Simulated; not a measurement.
# Screening of a field by In₂Se₂ under antimonene

In₂Se₂ under antimonene in a weak electric field along the normal (PBE-D3(BJ) in the unnamed code), with the atoms held in place. The curve is the change of the local field over that of the applied one, averaged over planes and then over 2.8 Å along z; ticks mark the 6 atomic layers.

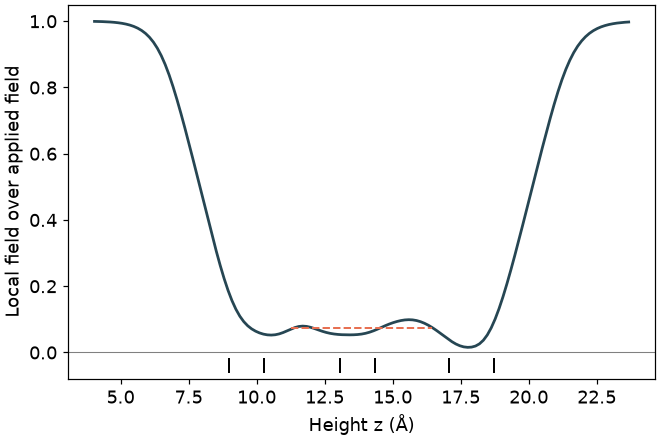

At the edges of the plot the field comes close to the applied one. In the middle it averages 0.07 of the applied field (dashed), whose inverse, about 14, is a rough figure for the permittivity of the interior across the layers, from the electrons alone since the atoms are held. It isn't uniform: in the inner half of that range it swings between 0.05 and 0.09, weakest within the layers, where the electrons are, and strongest in the gaps between them. Both sheets share one cell in the plane, so at least one of them is strained.

Values given without a source come from calculations.

Measured cost of this study's runs, whether or not they are used above (unnamed code, PBE-D3(BJ), InSbSe, 6 atoms, k-mesh 12×12×1, cutoff 420 eV), all on 4 threads of Intel Xeon at 2.50GHz (Skylake/Cascade Lake), shared host:

| run | runs | wall time |
| --- | --- | --- |
| SCF, bands and DOS | 1 | 53 s |
| SCF and bands | 10 | 49 to 55 s each |
